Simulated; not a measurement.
# doublet H3Sb+ at 6 levels

We compute a comparison of 6 runs (UB2PLYP/STO-3G, UPBE0/STO-3G, USVWN5/STO-3G, RPA@PBE/STO-3G, UCCSDTQ/STO-3G, UCCSD(T)/STO-3G) of doublet H3Sb+. 

The results are computed with an electronic-structure code.

### 1 Starting point

H3Sb+ has 4 atoms, charge +1, and is taken as a doublet. As SMILES of the parent species, `[SbH3]`. Geometry: relaxed at PBE0-D4/def2-TZVP. That shape belongs to the parent species and isn't relaxed for this state.

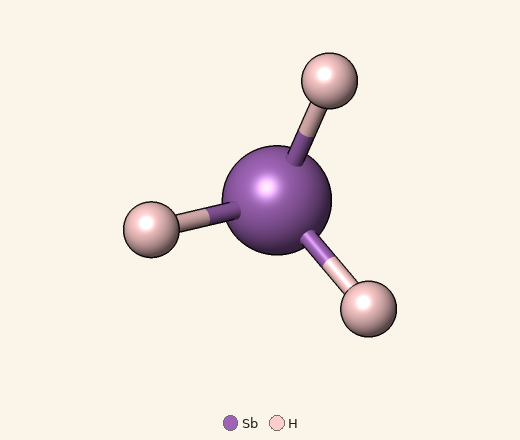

The structure, seen from a chosen angle (antimony purple, hydrogen pink).

### 2 A single-point energy at UB2PLYP/STO-3G (run 1)

job.yaml reads:

```yaml
crystal:
  periodic: [false, false, false]
  atoms:
    - {symbol: Sb, position_ang: [0.456300, -0.309800, -0.464500]}
    - {symbol: H, position_ang: [0.843900, 0.072200, 1.153900]}
    - {symbol: H, position_ang: [-1.039100, -0.984400, 0.008900]}
    - {symbol: H, position_ang: [-0.261000, 1.221900, -0.698300]}
basis:
  gaussian:
    orbitals: STO-3G
total_charge: 1
magnetization:
  spin_polarized: true
  initial_magnetization: 1
hamiltonian:
  xc: {name: B2PLYP}
correlation:
  frozen_orbitals: {H: 0, Sb: 18}
accuracy: high
```

Launch:

```sh
$ dft run job.yaml --threads 1 --pin off --max-ram 2610MiB --events-out events.jsonl --progress --plain --runs-dir runs
```

What it wrote:

```text
Warning: RAYON_NUM_THREADS=1 ignored (pool sized by the plan → 1); use --threads N
Functional definition: B2PLYP
  name "B2PLYP"
  parameter a = 0.53
  parameter c = 0.27
  exchange = (1 - a)*b88_x + a*exact_x
  correlation = (1 - c)*lyp_c + c*(mp2_os + mp2_ss)
334 factors; integrals over basis functions are off by at most 6.0e-9 eV
mean field evaluation 1: about -170191.5331 eV, gradient 3.7e0 eV
mean field evaluation 2: about -170191.5007 eV, gradient 3.7e0 eV
mean field evaluation 4: about -170191.6764 eV, gradient 3.2e-1 eV
mean field evaluation 8: about -170191.6803 eV, gradient 1.9e-3 eV
mean field evaluation 16: about -170191.6803 eV, gradient 9.1e-8 eV
mean field -170191.68028296 eV, -6254.4288903346 hartree, gradient 9.0e-8 eV, S^2 0.751311; 0 other end points of the search recorded, 0 dependent functions left out
18 core orbitals not correlated: weight in the atoms' cores, before any rotation towards them, 1.000 or more for the frozen orbitals, at most 0.000 for the correlated occupied ones
reference -170191.68029909 eV, -6254.4288909273 hartree; 9, 8 occupied and 3, 4 virtual orbitals, 334 factors
second order -1.32610481 eV of doubles, -0.00000000 eV of singles
Total energy: -170192.03834739 eV, -6254.4420489596 hartree
```

It took 2.3 s on 1 thread of Arm Neoverse V1, shared host; peak memory 0.13 GiB.

### 3 A single-point energy at UPBE0/STO-3G (run 2)

in.yaml reads:

```yaml
crystal:
  periodic: [false, false, false]
  atoms:
    - {symbol: Sb, position_ang: [0.456300, -0.309800, -0.464500]}
    - {symbol: H, position_ang: [0.843900, 0.072200, 1.153900]}
    - {symbol: H, position_ang: [-1.039100, -0.984400, 0.008900]}
    - {symbol: H, position_ang: [-0.261000, 1.221900, -0.698300]}
basis:
  gaussian:
    orbitals: STO-3G
total_charge: 1
magnetization:
  spin_polarized: true
  initial_magnetization: 1
hamiltonian:
  xc: pbe0
accuracy: high
```

Launch:

```sh
$ dft run in.yaml --threads 1 --pin off --max-ram 2610MiB --events-out events.jsonl --progress --plain --runs-dir runs
```

What it wrote:

```text
Warning: RAYON_NUM_THREADS=1 ignored (pool sized by the plan → 1); use --threads N
Functional definition: PBE0
  name "PBE0"
  parameter a = 0.25
  parameter kappa = 0.804
  parameter beta = 0.06672455060314922
  exchange = (1 - a)*pbe_x(kappa = kappa, mu = beta*pi^2/3) + a*exact_x
  correlation = pbe_c(beta = beta)
334 factors; integrals over basis functions are off by at most 6.0e-9 eV
mean field evaluation 1: about -170197.3108 eV, gradient 4.5e0 eV
mean field evaluation 2: about -170197.4568 eV, gradient 3.0e0 eV
mean field evaluation 4: about -170197.5530 eV, gradient 2.3e-1 eV
mean field evaluation 8: about -170197.4999 eV, gradient 5.3e-3 eV
mean field evaluation 16: about -170197.4999 eV, gradient 4.4e-8 eV
mean field -170197.49985810 eV, -6254.6427557765 hartree, gradient 4.4e-8 eV, S^2 0.751383; 0 other end points of the search recorded, 0 dependent functions left out
reference -170197.49985945 eV, -6254.6427558260 hartree; 27, 26 occupied and 3, 4 virtual orbitals, 334 factors
Total energy: -170197.49985945 eV, -6254.6427558260 hartree
```

Run time: 2.2 s. Hardware: 1 thread of Arm Neoverse V1, shared host; peak memory 0.13 GiB.

Runs 3 to 5 aren't shown in full; the table further down has their settings and results.

### 4 A single-point energy at UCCSD(T)/STO-3G (run 6)

run.yaml reads:

```yaml
crystal:
  periodic: [false, false, false]
  atoms:
    - {symbol: Sb, position_ang: [0.456300, -0.309800, -0.464500]}
    - {symbol: H, position_ang: [0.843900, 0.072200, 1.153900]}
    - {symbol: H, position_ang: [-1.039100, -0.984400, 0.008900]}
    - {symbol: H, position_ang: [-0.261000, 1.221900, -0.698300]}
basis:
  gaussian:
    orbitals: STO-3G
total_charge: 1
magnetization:
  spin_polarized: true
  initial_magnetization: 1
correlation:
  method: ccsd_t
  frozen_orbitals: {H: 0, Sb: 18}
accuracy: high
scf:
  omitted_lower_state_checks: [cluster_reference, increment]
```

Launch:

```sh
$ dft run run.yaml --threads 1 --pin off --max-ram 2610MiB --events-out events.jsonl --progress --plain --runs-dir runs
```

What it wrote, cut to the lines that bear on the results:

```text
Warning: RAYON_NUM_THREADS=1 ignored (pool sized by the plan → 1); use --threads N
Functional definition: HF
  name "HF"
[...]
334 factors; integrals over basis functions are off by at most 6.0e-9 eV
[...]
mean field -170148.44839404 eV, -6252.8401477204 hartree, gradient 3.8e-8 eV, S^2 0.758769; 0 other end points of the search recorded, 0 dependent functions left out
18 core orbitals not correlated: weight in the atoms' cores, before any rotation towards them, 1.000 or more for the frozen orbitals, at most 0.000 for the correlated occupied ones
reference -170148.44839404 eV, -6252.8401477204 hartree; 9, 8 occupied and 3, 4 virtual orbitals, 334 factors
second order -1.01885211 eV of doubles, -0.00000000 eV of singles
cycle   1  -1.39943095 eV  change   -3.8e-1 eV  update   6.0e-2
[...]
cycle  17  -1.65880533 eV  change  -7.4e-10 eV  update   1.4e-9
perturbative correction -0.00990454 eV, -0.0003639853 hartree
Total energy: -170150.11710392 eV, -6252.9014716772 hartree
Checks for a lower state left out: cluster_reference, increment
```

Run time: 0.4 s. Hardware: 1 thread of Arm Neoverse V1, shared host.

### 5 Overview of the runs

```
run            level  frozen core orbitals   energy (Eh)   ⟨S²⟩  wall time
  1   UB2PLYP/STO-3G                    18  -6254.442049  0.751      2.3 s
  2     UPBE0/STO-3G                     –  -6254.642756  0.751      2.2 s
  3    USVWN5/STO-3G                     –  -6249.011650  0.751      1.3 s
  4   RPA@PBE/STO-3G                    18  -6252.929965  0.751      2.4 s
  5   UCCSDTQ/STO-3G                    18  -6252.901675  0.759       63 s
  6  UCCSD(T)/STO-3G                    18  -6252.901472  0.759      0.4 s
```

### 6 Results

| quantity | value |
| --- | --- |
| run 6: total energy | -6252.90147 Eh |
| run 6: correlation energy (18 core orbitals frozen) | -61.3 mEh |
| run 6: (T) correction | -0.36 mEh |
| run 6: ⟨S²⟩ | 0.759 |
| run 6: T1 diagnostic | 0.004 |

In words: Totals of different functionals can't be ranked against each other. All runs together took 72 s, the longest 63 s.
